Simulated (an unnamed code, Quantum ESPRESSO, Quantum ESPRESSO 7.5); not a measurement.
# Screening and band shifts of honeycomb PbTe, 1 layer

Aim: how honeycomb PbTe, 1 layer screens a field along its normal, and what the field does to its bands.

Main program and level: Quantum ESPRESSO 7.5; plane-wave DFT, vdW-DF-cx, GBRV ultrasoft pseudopotentials made under PBE (geometry and cross-check by the unnamed code with PAW datasets; geometry under PBE).

## (1) The starting structure

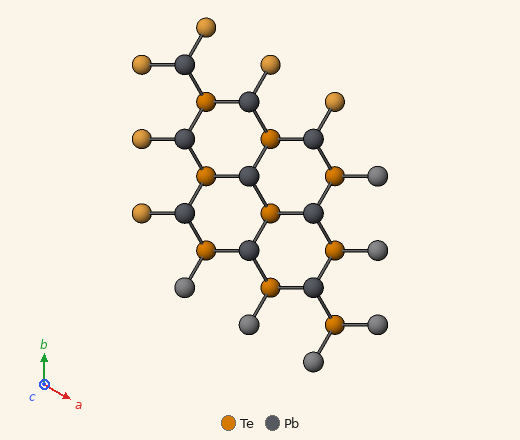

The cell as given, from above (tellurium orange, lead dark grey). 3×3×1 cells are drawn. Some periodic images of atoms are drawn too.

The cell holds 2 atoms: 1 Te and 1 Pb. Its edges and angles: a = 4.290 Å, b = 4.290 Å, c = 18.700 Å, α = 90.0°, β = 90.0°, γ = 120.0°. It derives from PbTe. Vacuum lies along c.

This sheet is a model structure: its symmetry is held, and its stability is not tested here.

## (2) Geometry from the unnamed code

The geometry comes first, from a plane-wave PAW code, so that the later runs on this slab share one structure.

input.yaml

```yaml
crystal:
  lattice:
    - [4.29, 0.0, 0.0]
    - [-2.145, 3.7152489822, 0.0]
    - [0.0, 0.0, 18.7]
  atoms:
    - { symbol: Te, position: [0.6666666667, 0.3333333333, 0.4545454545] }
    - { symbol: Pb, position: [0.3333333333, 0.6666666667, 0.5454545455] }
kpoints:
  mp_grid: { grid: [6, 6, 1] }
hamiltonian:
  xc: pbe
scf:
  occupations: { method: fermi_dirac, width: 0.05 }
  convergence: { dr2_threshold: 1.0e-08 }
efield:
  axis: 3
  dipole_correction: true
  ramp_position: 0.97
  ramp_width: 0.04
relax:
  f_tol: 0.01
  cell: { fix: [c, alpha, beta] }
output:
  write_potential: true
  write_density: true
  volumetric_format: npy
```

The run is started by

```console
$ dft run input.yaml --threads 4 --pin off --max-ram 8192MiB --backend cpu --events-out ev --progress --plain --runs-dir out
```

Numbers of over 12 decimals in the logs are rounded to 6 here.

Log:

```text
Warning: relax.cell: scf.convergence.dr2_threshold = 1e-8 eV is looser than the 2e-10 eV advised for a relaxation that steers and ends on the stress (1e-10 eV for each atom of the cell: 2). What an SCF threshold leaves in a stress goes as its square root, and in the free energy as the threshold itself, and one threshold admits the most on a small cell: [figures from the program's tests cut] Set scf.convergence.dr2_threshold to 2e-10 eV or tighter. The threshold is an SCF's pass mark: one that does not reach it within its budget of iterations ends unconverged, or closes short of it on a stop that the run arms, and scf.convergence.dr2_threshold's page says what that costs each kind of run
Engine: dft, aarch64-unknown-linux-gnu
Pseudopotentials: kind: paw
Pseudopotential: Te, paw, valence charge 16, recommended cutoff 420 eV (normal), Te.paw
Pseudopotential: Pb, paw, valence charge 14, recommended cutoff 420 eV (normal), Pb.paw
Functional definition: PBE
  parameter kappa = 0.804
  parameter beta = 0.066725
  exchange = pbe_x(kappa = kappa, mu = beta*pi^2/3)
  correlation = pbe_c(beta = beta)
Crystal: 2 atoms, lattice volume = 298.048 Å³
Basis set: ecut = 420 eV, 5829 PW (Γ), exchange–correlation on 60×60×250 points (8 copies of the dense FFT grid, shifted against one another)
Bands: 19, of which v1, the nominal top of the filled ones, is band 15 counted from 1 (14 counted from 0)
Symmetry: 6 space group operations
Space group: P3m1 (ITA 156), of the structure as read, at distance tolerance 6.7e-5 Å
k-points: 7 of 36 (time reversal used)
Non-local potential: Te, projectors of the file, l = 0: 2, l = 1: 2, l = 2: 2, l = 3: 2
Non-local potential: Pb, projectors of the file, l = 0: 2, l = 1: 2, l = 2: 2, l = 3: 2
PAW form: soft (Blöchl's): semilocal exchange-correlation on the pseudo side does not see the compensation charge
PAW one-centre angular grid: Te, 590 points (default); XC on 64 Gauss nodes
PAW one-centre angular grid: Pb, 590 points (default); XC on 64 Gauss nodes
Initial density: superposition of atomic densities (neutral atoms: chi_scale 0, normalization atom), corrected by the library's trained network
Initial wavefunctions: pseudopotential atomic-orbital guess
Functional: x = pbe(κ = 0.804, μ = 0.219515), c = pbe(β = 0.066725)
SCF iter   1: F=—  HF=-18886.764940 eV  |F-HF|=—  |Δ(HF+E_count)|=         —  Δρ=9.03e-4  dr2=6.73e-3  ethr=1.77e-3  p=0.113 e·Å  D=6.85e-2 V/Å  ΔV_dip=-1.28 eV  dr2_dipole=3.20e-4  V_vac-E_F(+/−)=3.45/4.73 eV  ⟨swp⟩=8.9  Hψ=818  notcnv=0
efield: sawtooth ramp at fractional position 0.9700 (set: `efield.ramp_position`, or a place that a band, a saddle search or an elastic batch's reference lends), width 0.0400; the density the first Hamiltonian is built on has a dipole p = 0.113 e·Å; the dipole correction subtracts the counter field D = 6.85e-2 V/Å, which shifts the + side's vacuum level by -1.28 eV against the − side's; the planar-averaged density in the ramp window peaks in size at 1.3e-6 e/Å³
preconditioner: auto → Resta (q_TF=auto, 1.861 Å⁻¹)  ε∞=1.5  [insulator: Δε(μ)=1.633 eV  Ē_g=13.975 eV  σ=0.050 eV  W_gap=1.00  n_scr=40 (ndim 8)  ℏωp=9.6 eV  f_vac=0.695  D(μ)=0.00/eV (n_scr^D=0)  ε∞_Penn≈1.5  vacuum switching on, ρ_ref=1.4e-2 e/Å³]
SCF iter   2: F=—  HF=-18886.766422 eV  |F-HF|=—  |Δ(HF+E_count)|=   1.48e-3  Δρ=7.21e-4  dr2=1.22e-2  ethr=2.24e-5  p=0.102 e·Å  D=6.19e-2 V/Å  ΔV_dip=-1.16 eV  dr2_dipole=3.30e-3  V_vac-E_F(+/−)=3.51/4.67 eV  ⟨swp⟩=2.7  Hψ=294  notcnv=0
SCF iter   3: F=—  HF=-18886.765414 eV  |F-HF|=—  |Δ(HF+E_count)|=   1.01e-3  Δρ=4.20e-4  dr2=2.96e-3  ethr=2.24e-5  p=0.120 e·Å  D=7.27e-2 V/Å  ΔV_dip=-1.36 eV  dr2_dipole=5.13e-4  V_vac-E_F(+/−)=3.40/4.76 eV  ⟨swp⟩=2.7  Hψ=198  notcnv=0
SCF iter   4: F=—  HF=-18886.765646 eV  |F-HF|=—  |Δ(HF+E_count)|=   2.32e-4  Δρ=1.58e-4  dr2=2.05e-4  ethr=9.86e-6  p=0.117 e·Å  D=7.13e-2 V/Å  ΔV_dip=-1.33 eV  dr2_dipole=1.85e-5  V_vac-E_F(+/−)=3.42/4.76 eV  ⟨swp⟩=2.0  Hψ=169  notcnv=0
SCF iter   5: F=—  HF=-18886.765801 eV  |F-HF|=—  |Δ(HF+E_count)|=   1.55e-4  Δρ=6.31e-5  dr2=1.99e-5  ethr=6.82e-7  p=0.118 e·Å  D=7.15e-2 V/Å  ΔV_dip=-1.34 eV  dr2_dipole=1.46e-6  V_vac-E_F(+/−)=3.43/4.76 eV  ⟨swp⟩=2.0  Hψ=178  notcnv=0
SCF iter   6: F=—  HF=-18886.765809 eV  |F-HF|=—  |Δ(HF+E_count)|=   7.70e-6  Δρ=1.06e-5  dr2=4.64e-7  ethr=6.64e-8  p=0.118 e·Å  D=7.14e-2 V/Å  ΔV_dip=-1.34 eV  dr2_dipole=2.20e-11  V_vac-E_F(+/−)=3.43/4.77 eV  ⟨swp⟩=3.0  Hψ=250  notcnv=0
SCF iter   7: F=—  HF=-18886.765709 eV  |F-HF|=—  |Δ(HF+E_count)|=   9.98e-5  Δρ=2.23e-6  dr2=1.74e-8  ethr=1.55e-9  p=0.118 e·Å  D=7.15e-2 V/Å  ΔV_dip=-1.34 eV  dr2_dipole=7.91e-11  V_vac-E_F(+/−)=3.43/4.77 eV  ⟨swp⟩=2.0  Hψ=238  notcnv=0
SCF iter   8: F=-18886.765709 eV  HF=-18886.765709 eV  |F-HF|=4.15e-10  |Δ(HF+E_count)|=   2.03e-8  Δρ=5.64e-7  dr2=1.21e-9  ethr=3.33e-11  p=0.118 e·Å  D=7.15e-2 V/Å  ΔV_dip=-1.34 eV  dr2_dipole=1.18e-11  V_vac-E_F(+/−)=3.43/4.77 eV  ⟨swp⟩=9.0  Hψ=823  notcnv=0
SCF 1 converged in 8 iterations: F = -18886.765709 eV  dr2 = 1.21e-9
  greatest PAW one-centre occupation: 0.998 electrons in one spin orbital (limit 2), on the Te atom at site 0 (counted from 0), in its partial waves of l = 2
relax step   1: F+E_penalty+E_count = -18886.76570881 eV  Δ(F+E_penalty+E_count) = +0.000e0 eV  max|allowed force component| = 2.840e-2 eV/Å  Δτ_max = 0.0000 Å  P = +0.107 GPa  Ω = 298.048 Å³  fix = [c, alpha, beta]  reactions: c +0.026 GPa  (8 SCF iters, accepted)
Crystal: 2 atoms, lattice volume = 300.864 Å³
Basis set: ecut = 420 eV, 5853 PW (Γ), exchange–correlation on 60×60×250 points (8 copies of the dense FFT grid, shifted against one another)
Initial density: handed on by an earlier stage of this run
Initial wavefunctions: those handed on with the density
iter 1 solved again at ethr=9.18e-7 eV; its pass at ethr=3.10e-3 eV (dr2=2.75e-4 eV) is discarded
SCF iter   1: F=—  HF=-18886.767625 eV  |F-HF|=—  |Δ(HF+E_count)|=         —  Δρ=1.26e-4  dr2=2.45e-4  ethr=9.18e-7  p=0.119 e·Å  D=7.15e-2 V/Å  ΔV_dip=-1.34 eV  dr2_dipole=6.30e-5  V_vac-E_F(+/−)=3.45/4.79 eV  ⟨swp⟩=3.3  Hψ=926  notcnv=0
[...]
SCF iter   4: F=—  HF=-18886.767975 eV  |F-HF|=—  |Δ(HF+E_count)|=   1.76e-5  Δρ=4.66e-5  dr2=5.43e-5  ethr=2.99e-7  p=0.126 e·Å  D=7.44e-2 V/Å  ΔV_dip=-1.39 eV  dr2_dipole=1.28e-5  V_vac-E_F(+/−)=3.51/4.90 eV  ⟨swp⟩=3.0  Hψ=206  notcnv=0
SCF iter   5: F=—  HF=-18886.767964 eV  |F-HF|=—  |Δ(HF+E_count)|=   1.14e-5  Δρ=1.46e-5  dr2=3.52e-6  ethr=1.81e-7  p=0.125 e·Å  D=7.40e-2 V/Å  ΔV_dip=-1.38 eV  dr2_dipole=7.97e-7  V_vac-E_F(+/−)=3.52/4.90 eV  ⟨swp⟩=1.4  Hψ=136  notcnv=0
SCF iter   6: F=—  HF=-18886.767871 eV  |F-HF|=—  |Δ(HF+E_count)|=   9.35e-5  Δρ=3.01e-6  dr2=7.97e-8  ethr=1.17e-8  p=0.125 e·Å  D=7.39e-2 V/Å  ΔV_dip=-1.38 eV  dr2_dipole=1.50e-8  V_vac-E_F(+/−)=3.52/4.90 eV  ⟨swp⟩=1.9  Hψ=142  notcnv=0
SCF iter   7: F=-18886.767871 eV  HF=-18886.767871 eV  |F-HF|=5.13e-10  |Δ(HF+E_count)|=   1.95e-8  Δρ=6.43e-7  dr2=1.16e-9  ethr=3.33e-11  p=0.125 e·Å  D=7.39e-2 V/Å  ΔV_dip=-1.38 eV  dr2_dipole=7.61e-11  V_vac-E_F(+/−)=3.52/4.90 eV  ⟨swp⟩=7.4  Hψ=881  notcnv=0
SCF 3 converged in 7 iterations: F = -18886.767871 eV  dr2 = 1.16e-9
relax step   3: F+E_penalty+E_count = -18886.76787055 eV  Δ(F+E_penalty+E_count) = -3.871e-4 eV  max|allowed force component| = 6.329e-2 eV/Å  Δτ_max = 0.0147 Å  P = +0.028 GPa  Ω = 305.895 Å³  energy of the carried Pulay correction = -2.405e-4 eV  fix = [c, alpha, beta]  reactions: c +0.055 GPa  (7 SCF iters, accepted)
[...]
relax step   4: F+E_penalty+E_count = -18886.76827609 eV  Δ(F+E_penalty+E_count) = -4.055e-4 eV  max|allowed force component| = 8.006e-3 eV/Å  Δτ_max = 0.0071 Å  P = -0.008 GPa  Ω = 305.017 Å³  energy of the carried Pulay correction = -2.140e-4 eV  fix = [c, alpha, beta]  reactions: c -0.007 GPa  (6 SCF iters, accepted)
Initial wavefunctions: pseudopotential atomic-orbital guess (no wavefunctions were taken with the density)
iter 1 solved again at ethr=5.07e-7 eV; its pass at ethr=3.10e-3 eV (dr2=1.52e-4 eV) is discarded
SCF iter   1: F=—  HF=-18886.766660 eV  |F-HF|=—  |Δ(HF+E_count)|=         —  Δρ=7.43e-5  dr2=5.05e-7  ethr=5.07e-7  p=0.125 e·Å  D=7.41e-2 V/Å  ΔV_dip=-1.39 eV  dr2_dipole=2.35e-9  V_vac-E_F(+/−)=3.49/4.88 eV  ⟨swp⟩=3.7  Hψ=1170  notcnv=0
efield: sawtooth ramp at fractional position 0.9700 (set: `efield.ramp_position`, or a place that a band, a saddle search or an elastic batch's reference lends), width 0.0400; the density the first Hamiltonian is built on has a dipole p = 0.125 e·Å; the dipole correction subtracts the counter field D = 7.41e-2 V/Å, which shifts the + side's vacuum level by -1.39 eV against the − side's; the planar-averaged density in the ramp window peaks in size at 8.4e-7 e/Å³
preconditioner: auto → Resta (q_TF=auto, 1.854 Å⁻¹)  ε∞=1.5  [insulator: Δε(μ)=1.606 eV  Ē_g=13.879 eV  σ=0.050 eV  W_gap=1.00  n_scr=40 (ndim 8)  ℏωp=9.5 eV  f_vac=0.696  D(μ)=0.00/eV (n_scr^D=0)  ε∞_Penn≈1.5  vacuum switching on, ρ_ref=1.4e-2 e/Å³]
SCF iter   2: F=—  HF=-18886.767879 eV  |F-HF|=—  |Δ(HF+E_count)|=   1.22e-3  Δρ=3.72e-5  dr2=1.45e-7  ethr=1.68e-9  p=0.125 e·Å  D=7.41e-2 V/Å  ΔV_dip=-1.39 eV  dr2_dipole=5.59e-9  V_vac-E_F(+/−)=3.49/4.88 eV  ⟨swp⟩=3.0  Hψ=280  notcnv=0
SCF iter   3: F=—  HF=-18886.768437 eV  |F-HF|=—  |Δ(HF+E_count)|=   5.59e-4  Δρ=9.79e-6  dr2=3.62e-7  ethr=4.82e-10  p=0.125 e·Å  D=7.41e-2 V/Å  ΔV_dip=-1.39 eV  dr2_dipole=7.93e-8  V_vac-E_F(+/−)=3.49/4.88 eV  ⟨swp⟩=3.3  Hψ=216  notcnv=0  recentre
SCF iter   4: F=—  HF=-18886.768474 eV  |F-HF|=—  |Δ(HF+E_count)|=   3.71e-5  Δρ=5.73e-6  dr2=6.57e-8  ethr=4.82e-10  p=0.125 e·Å  D=7.41e-2 V/Å  ΔV_dip=-1.39 eV  dr2_dipole=1.82e-8  V_vac-E_F(+/−)=3.49/4.87 eV  ⟨swp⟩=2.7  Hψ=190  notcnv=0
SCF iter   5: F=-18886.768505 eV  HF=-18886.768504 eV  |F-HF|=9.26e-7  |Δ(HF+E_count)|=   2.93e-5  Δρ=6.94e-7  dr2=8.68e-10  ethr=3.33e-11  p=0.125 e·Å  D=7.41e-2 V/Å  ΔV_dip=-1.39 eV  dr2_dipole=4.10e-11  V_vac-E_F(+/−)=3.49/4.87 eV  ⟨swp⟩=11.0  Hψ=942  notcnv=0
SCF 5 converged in 5 iterations: F = -18886.768505 eV  dr2 = 8.68e-10
relax step   5: F+E_penalty+E_count = -18886.76850462 eV  Δ(F+E_penalty+E_count) = -2.285e-4 eV  max|allowed force component| = 8.080e-3 eV/Å  Δτ_max = 0.0000 Å  P = -0.008 GPa  Ω = 305.017 Å³  fix = [c, alpha, beta]  reactions: c -0.007 GPa  stress off target by 8.79e-3 GPa on what of the cell is left free  SCF on the basis re-selected at this cell (its energy is not comparable with the rows above)  (5 SCF iters)
basis re-selected at this cell: Δ(F+E_penalty+E_count) = -2.285e-4 eV, ΔP = -0.000 GPa vs the last step (what re-selecting the basis moved, of the pressure what is left beyond the Pulay correction that the steps carried, after the strain that the cell walked since its last selection, with what the two solves' SCF thresholds leave and, on support functions, any second-order correction that the steps lacked; it is no m [...]
WARN: The output density's exchange-correlation potential varies sharply where the density is thin. Do not read a vacuum level from v_tot or v_xc, or from such a field of the output density. On a cell that repeats whose density bears no net charge and no dipole along the vacuum's axis use v_es (v_loc + v_h of the components); under efield.dipole_correction with no amplitude use v_es + v_field, which holds any externa [...]
SCF converged after 5 iterations
Free energy (F): -18886.768505 eV
Harris-Foulkes:  -18886.768504 eV  (|F-HF|=9.26e-7)
Internal energy: -18886.768505 eV  (E = F + TS)
E sigma→0 (E₀):  -18886.768505 eV
Entropy (-TS):   -0.000000 eV (-0.000 meV/atom)
Fermi energy:    -1.271768 eV
Dipole field:    D = 0.074106 V/Å  (p = 0.124914 e·Å, saw-weighted, corrected)
Work function:   Φ+ = 3.4890 eV   Φ− = 4.8747 eV
Levels:          The Fermi level and band energies are counted from a zero that moves with the ramp; work functions are not
--- Per-component energies (eV) ---
  E_band       = -622.261445
  E_kinetic    = 468.005804
  E_local      = -12983.058698  (includes V_loc(G=0)·N_el)
  E_nonlocal   = 39.595558
  E_hartree    = 6401.697499
  E_xc         = -343.890444
  E_vxc        = -234.884997  (∫ρ·V_xc dr)
  E_paw        = -15068.088539  (= ΣΔE_a)
  E_vpaw       = -715.033760  (= ΣTr[D̂ρ^β])
  E_aug_tail   = -0.000147  (compensation charges beyond the density's cutoff)
  E_efield     = 0.004628  (sawtooth field / dipole correction)
  E_vefield    = -0.281810  (∫n·V_field dr)
  E_ewald      = 2598.965835
  E_smearing   = -0.000000  (= −TS)
  E_closure    = 0.000000  (closes the sum)
  Σ components = -18886.768505   (vs F -18886.768505, Δ=0.00e0)
--- Forces (eV/Å), atoms counted from 1 ---
  atom   1  Te     0.00000000     0.00000000     0.00807673
  atom   2  Pb     0.00000000    -0.00000000    -0.00808410
  max |Σ_I F_I| component: 7.36e-6 eV/Å
--- Stress (GPa, compression-positive) ---
       -0.008791       0.000000       0.000000
        0.000000      -0.008791       0.000000
        0.000000       0.000000      -0.007193
  P = ⅓ Tr σ = -0.0083 GPa (-0.083 kbar)
--- Band table (eV; the first three rows and the last of 7) ---
  k-point 0: bands = [... 11 lower, -8.5782, -2.3340, -2.0962, -2.0962, -0.4887, 1.5726, 1.5726, 2.0663]
  k-point 1: bands = [... 11 lower, -8.6534, -3.3302, -2.4267, -2.2498, -0.0059, 1.3236, 1.8220, 2.4179]
  k-point 2: bands = [... 11 lower, -9.0402, -4.2681, -2.9422, -2.6303, -0.2113, 1.4233, 1.9865, 3.1094]
  k-point 6: bands = [... 11 lower, -9.5697, -4.6182, -3.5822, -3.1928, 0.1485, 1.5583, 1.9249, 4.6914]
--- Relaxed structure (4 steps of the walk, 4 accepted, 1 SCFs on fresh bases) ---
  F+E_penalty+E_count = -18886.76850462 eV   max|allowed force component| = 8.080e-3 eV/Å   (the final SCF, on the basis selected at the relaxed cell)
  cell:  # Å, volume = 305.0165 Å³
    - [4.339859, 0, 0]
    - [-2.169929, 3.758428, 0]
    - [0, 0, 18.7]
  atoms:
    - { symbol: Te, position: [0.666667, 0.333333, 0.455020] }
    - { symbol: Pb, position: [0.333333, 0.666667, 0.544980] }
```

The job ended after 9.3 s (4 threads of Arm Neoverse N1, shared host; peak memory 0.59 GiB; 34 s of CPU time).

The steps of the relaxation:

| step | energy less that of the first step (eV) | largest force component (eV/Å) | pressure (GPa) | volume (Å³) |
| --- | --- | --- | --- | --- |
| 1 | 0.0000 | 0.0284 | 0.11 | 298.05 |
| 2 | -0.0018 | 0.0166 | 0.04 | 300.86 |
| 3 | -0.0022 | 0.0633 | 0.03 | 305.90 |
| 4 | -0.0026 | 0.0080 | -0.01 | 305.02 |
| 5* | -0.0028 | 0.0081 | -0.01 | 305.02 |

Relaxation steps marked * repeat the geometry before them on a plane-wave basis chosen anew for their cell, so energy and pressure can jump there.

Forces are held to the 6 operations that the run works with; a distortion that breaks them can't arise in this run.

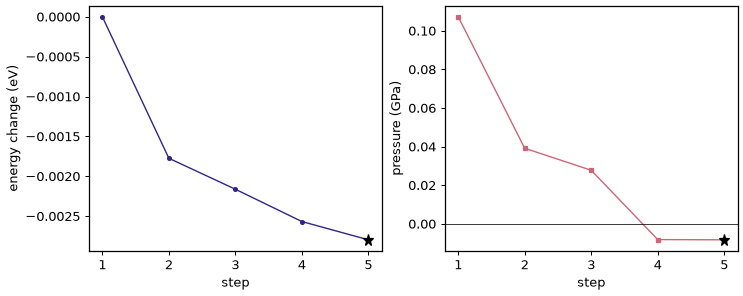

Energy and pressure along the relaxation. Stars mark steps on a basis chosen anew.

```csv
cell as run,before,after,change
a (Å),4.290,4.340,+1.2 %
b (Å),4.290,4.340,+1.2 %
```

The relaxed structure:

```cif
data_structure
_symmetry_space_group_name_H-M 'P 1'
_symmetry_Int_Tables_number 1
_cell_length_a 4.3399
_cell_length_b 4.3399
_cell_length_c 18.7000
_cell_angle_alpha 90.000
_cell_angle_beta 90.000
_cell_angle_gamma 120.000
_cell_volume 305.02
loop_
_atom_site_label
_atom_site_type_symbol
_atom_site_fract_x
_atom_site_fract_y
_atom_site_fract_z
_atom_site_occupancy
Te1 Te 0.66667 0.33333 0.45502 1
Pb2 Pb 0.33333 0.66667 0.54498 1
```

Read from the output:

| Item | Value |
| --- | --- |
| free energy | -18886.7685 eV |
| Fermi energy | -1.272 eV |
| gap by band count | 1.608 eV |
| symmetry operations | 6 |
| dipole along the normal | 0.1249 e·Å |
| vacuum level at the upper face over a Fermi level inside the gap | 3.489 eV |
| vacuum level at the lower face over a Fermi level inside the gap | 4.875 eV |

(Part 1 of 6 ends here.)

[Logs are printed without paths, hosts, clocks, repeated set-up lines and the standing remarks that a program may print on its own settings, such as how far it seeks lower states.]

[Hosts, paths, dates, database ids (printed as entryN), source tags and the programs' standing remarks are cut or masked in the printed files.]

[Maps of the electrostatic potential energy from the unnamed code leave out the sawtooth potential of an applied field or a dipole correction, so their vacuum need not be flat; planar profiles and work functions include it.]
